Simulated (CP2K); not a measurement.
# TiNH2F3 (SMILES [NH2][Ti]([F])([F])[F]) at PM6

What is the energy change on altering one bond length of TiNH2F3 at PM6? 

The calculation is run with CP2K 2026.2.

2 further runs of the same task are left out: 2 set aside as unsound or not needed.

**1. Starting point**

The species is TiNH2F3 (7 atoms), meant as a singlet with charge 0. SMILES: `[NH2][Ti]([F])([F])[F]`. Geometry: relaxed at PBE0-D4/def2-TZVP.

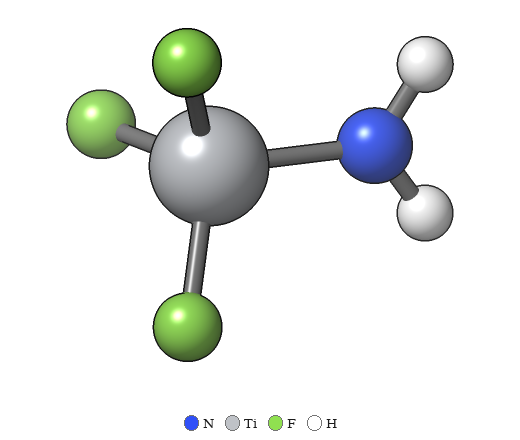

The structure, seen from a chosen angle (nitrogen blue, titanium light grey, fluorine green, hydrogen white).

**2. Energy and forces at PM6**

molecule.inp

```
&GLOBAL
   PROJECT_NAME molecule
   RUN_TYPE ENERGY_FORCE
   PRINT_LEVEL MEDIUM
&END GLOBAL

&FORCE_EVAL
   METHOD QUICKSTEP
   &DFT
      CHARGE 0
      MULTIPLICITY 1
      &QS
         METHOD PM6
         EPS_DEFAULT 1.0E-10
         &SE
            &COULOMB
               CUTOFF [angstrom] 50
               RC_RANGE [angstrom] 0
            &END COULOMB
            &EXCHANGE
               CUTOFF [angstrom] 50
               RC_RANGE [angstrom] 0
            &END EXCHANGE
         &END SE
      &END QS
      &POISSON
         PERIODIC NONE
         POISSON_SOLVER ANALYTIC
      &END POISSON
      &SCF
         SCF_GUESS ATOMIC
         EPS_SCF 1.0E-06
         MAX_SCF 50
         &OT ON
            MINIMIZER CG
            PRECONDITIONER FULL_ALL
         &END OT
         &OUTER_SCF
            EPS_SCF 1.0E-06
            MAX_SCF 5
         &END OUTER_SCF
      &END SCF
      &PRINT
         &MOMENTS
            PERIODIC F
            REFERENCE COM
            MAX_MOMENT 1
         &END MOMENTS
         &MO_CUBES
            NLUMO 1
            NHOMO -1
            WRITE_CUBE F
         &END MO_CUBES
         &HIRSHFELD OFF
         &END HIRSHFELD
      &END PRINT
   &END DFT
   &SUBSYS
      &CELL
         ABC [angstrom] 14.9 15.4 14.4
         PERIODIC NONE
      &END CELL
      &COORD
         UNIT bohr
         N     -1.1576462     1.6514317     0.6383495
         Ti     0.8027557    -1.0595694    -0.4000550
         F      1.7650042    -2.6868126     2.3168042
         F     -0.9953187    -3.1248511    -2.2895922
         F      3.2799976     0.1438082    -2.2376247
         H     -1.3829016     3.2669585    -0.3560244
         H     -2.1962397     1.6803445     2.2415931
      &END COORD
      &TOPOLOGY
         &CENTER_COORDINATES
         &END CENTER_COORDINATES
      &END TOPOLOGY
   &END SUBSYS
   &PRINT
      &FORCES ON
      &END FORCES
   &END PRINT
&END FORCE_EVAL
```

Started as:

```console
$ OMP_NUM_THREADS=1 cp2k.psmp -i molecule.inp > molecule.out 2>&1
```

Standard output:

```text
CP2K| version string:                                       CP2K version 2026.2
[...]
 GLOBAL| Method name                                                        CP2K
[...]
 GLOBAL| Run type                                                   ENERGY_FORCE
[...]
                             - Atoms:                                          7
[...]
                             - Spherical basis functions:                     27
[...]
 Number of electrons:                                                         32
[...]
     1 OT CG       0.15E+00    0.0     0.29889239       -57.0611507742 -5.71E+01
[...]
    50 OT CG       0.12E+00    0.0     0.00000074       -62.2557535190 -3.18E-11
  *** SCF run converged in    50 steps ***
  Core-core repulsion energy [eV]:                           2092.28634883026234
  Core Hamiltonian energy [eV]:                             -2879.62951201058013
  Two-electron integral energy [eV]:                        -1813.44408620926743
  Electronic energy [eV]:                                   -3786.35155511521361
  Total energy [eV]:                                        -1694.06520628495150
  Atomic reference energy [eV]:                              1682.12451321403796
  Heat of formation [kcal/mol]:                              -275.35894552446337
[...]
 SE_DIPOLE| Moment [Debye]          1.78974764      -2.81640644      -1.17623154
 SE_DIPOLE| Derivative [a.u.]       0.00000000       0.00000000       0.00000000
 *** WARNING in qs_scf_post_se.F:140 :: Printing of MO cube files not ***
 *** implemented for Semi-Empirical method.                           ***
 ENERGY| Total FORCE_EVAL ( QS ) energy [hartree]            -62.255753519026854
 FORCES| Atomic forces [hartree/bohr]
 FORCES|   Atom     x               y               z               |f|
 FORCES|      1 -8.39110083E-04 -1.19925029E-03 -1.07171209E-03   1.81407657E-03
 FORCES|      2 -3.04081615E-03  1.47254073E-02  8.36242245E-03   1.72050659E-02
 FORCES|      3  8.61595897E-03 -1.69644248E-02  2.29418948E-02   2.98053182E-02
 FORCES|      4 -1.57156972E-02 -2.11851546E-02 -1.85488486E-02   3.22467626E-02
 FORCES|      5  2.21758700E-02  8.48730611E-03 -1.80279062E-02   2.98128996E-02
 FORCES|      6 -5.36698333E-03  8.49034343E-03  2.46481711E-03   1.03424255E-02
 FORCES|      7 -5.82922227E-03  7.64577277E-03  3.87933259E-03   1.03675887E-02
 FORCES| Sum    -6.90419943E-16  3.81639165E-16 -3.05311332E-16
 FORCES| Total atomic force                                       8.45897842E-16
[...]
```

Run time: 1.3 s. Hardware: 1 thread of Intel Xeon 6975P-C (Granite Rapids), shared host; peak memory 0.19 GiB.

**3. The distorted shape at the same level**

gas.inp

```
&GLOBAL
 PROJECT_NAME gas
 RUN_TYPE ENERGY_FORCE
 PRINT_LEVEL MEDIUM
&END GLOBAL
&FORCE_EVAL
 METHOD QS
 &DFT
  CHARGE 0
  MULTIPLICITY 1
  &QS
   METHOD PM6
   EPS_DEFAULT 1.0E-10
   &SE
    &COULOMB
     CUTOFF [angstrom] 50
     RC_RANGE [angstrom] 0
    &END COULOMB
    &EXCHANGE
     CUTOFF [angstrom] 50
     RC_RANGE [angstrom] 0
    &END EXCHANGE
   &END SE
  &END QS
  &POISSON
   PERIODIC NONE
   POISSON_SOLVER ANALYTIC
  &END POISSON
  # SCF settings
  &SCF
   SCF_GUESS ATOMIC
   EPS_SCF 1.0E-06
   MAX_SCF 50
   &OT ON
    MINIMIZER CG
    PRECONDITIONER FULL_ALL
   &END OT
   &OUTER_SCF
    EPS_SCF 1.0E-06
    MAX_SCF 5
   &END OUTER_SCF
  &END SCF
  &PRINT
   &MOMENTS
    PERIODIC F
    REFERENCE COM
    MAX_MOMENT 1
   &END MOMENTS
   &MO_CUBES
    NLUMO 1
    NHOMO -1
    WRITE_CUBE F
   &END MO_CUBES
   &HIRSHFELD OFF
   &END HIRSHFELD
  &END PRINT
 &END DFT
 # structure
 &SUBSYS
  # box in angstrom
  &CELL
   ABC [angstrom] 14.9 16 15.9
   PERIODIC NONE
  &END CELL
  &COORD
   UNIT bohr
   N     -2.1198929     3.2786710    -2.0785041
   Ti    -0.1594910     0.5676699    -3.1169086
   F      1.7650042    -2.6868126     2.3168042
   F     -1.9575654    -1.4976117    -5.0064458
   F      2.3177510     1.7710475    -4.9544783
   H     -2.3451482     4.8941979    -3.0728780
   H     -3.1584864     3.3075839    -0.4752605
  &END COORD
  &TOPOLOGY
   &CENTER_COORDINATES
   &END CENTER_COORDINATES
  &END TOPOLOGY
 &END SUBSYS
 &PRINT
  &FORCES ON
  &END FORCES
 &END PRINT
&END FORCE_EVAL
```

Started as:

```console
$ OMP_NUM_THREADS=1 cp2k.psmp -i gas.inp > gas.out 2>&1
```

Standard output:

```text
CP2K| version string:                                       CP2K version 2026.2
[...]
 GLOBAL| Method name                                                        CP2K
[...]
 GLOBAL| Run type                                                   ENERGY_FORCE
[...]
                             - Atoms:                                          7
[...]
                             - Spherical basis functions:                     27
[...]
 Number of electrons:                                                         32
[...]
     1 OT CG       0.15E+00    0.0     0.29306805       -57.1619049211 -5.72E+01
[...]
     5 OT CG       0.47E+00    0.0     0.00000071       -62.0660033739 -2.60E-10
  *** SCF run converged in     5 steps ***
  Core-core repulsion energy [eV]:                           1818.04080690012279
  Core Hamiltonian energy [eV]:                             -2899.42075920354682
  Two-electron integral energy [eV]:                        -1215.04377989337172
  Electronic energy [eV]:                                   -3506.94264915023268
  Total energy [eV]:                                        -1688.90184225010967
  Atomic reference energy [eV]:                              1682.12451321403796
  Heat of formation [kcal/mol]:                              -156.28893279159516
[...]
 SE_DIPOLE| Moment [Debye]          4.91348323      -7.90453715       7.20759833
 SE_DIPOLE| Derivative [a.u.]       0.00000000       0.00000000       0.00000000
 *** WARNING in qs_scf_post_se.F:140 :: Printing of MO cube files not ***
 *** implemented for Semi-Empirical method.                           ***
 ENERGY| Total FORCE_EVAL ( QS ) energy [hartree]            -62.066003373971483
 FORCES| Atomic forces [hartree/bohr]
 FORCES|   Atom     x               y               z               |f|
 FORCES|      1  9.47655767E-03 -1.12032846E-02 -3.84394326E-03   1.51688704E-02
 FORCES|      2  1.04192677E-02 -1.27902632E-02  4.01319594E-02   4.33903922E-02
 FORCES|      3 -1.06807802E-02  1.75023644E-02 -2.84524472E-02   3.50706939E-02
 FORCES|      4 -7.79965091E-03 -1.46577474E-02 -7.85440248E-03   1.83677912E-02
 FORCES|      5  1.27888445E-02  3.46469439E-03 -1.00866925E-02   1.66523276E-02
 FORCES|      6 -3.57986706E-03  1.20513398E-02  3.94620793E-03   1.31766003E-02
 FORCES|      7 -1.06243717E-02  5.63289667E-03  6.15931804E-03   1.35108844E-02
 FORCES| Sum    -1.70002901E-16 -2.28983499E-16  8.32667268E-17
 FORCES| Total atomic force                                       2.97098934E-16
[...]
```

It took 1.4 s on 1 thread of Intel Xeon 6975P-C (Granite Rapids), shared host; peak memory 0.18 GiB.

**4. Outcome**

Level: PM6.

| quantity | value |
| --- | --- |
| first shape: total energy | -62.25575 Eh |
| first shape: dipole moment | 3.54 D |
| first shape: heat of formation at this unrelaxed shape | -275.4 kcal/mol |
| first shape: largest force on an atom | 1.658 eV/Å |
| distorted shape: total energy | -62.06600 Eh |
| distorted shape: dipole moment | 11.77 D |
| distorted shape: heat of formation at this unrelaxed shape | -156.3 kcal/mol |
| distorted shape: largest force on an atom | 2.231 eV/Å |
| energy change with the Ti2–F3 bond stretched from 1.752 to 3.503 Å | 5.163 eV |

What this shows: One bond (distorted shape) is far stretched, which a spin-restricted single reference describes badly. With the Ti2–F3 bond stretched from 1.752 to 3.503 Å the energy rises by 5.16 eV (119 kcal/mol). The first shape isn't relaxed at this level, so the change isn't measured from a minimum. A restricted reference can't describe the breaking bond well at this length. The largest force (first shape) is 1.66 eV/Å: the shape isn't a stationary point for this species at this level.
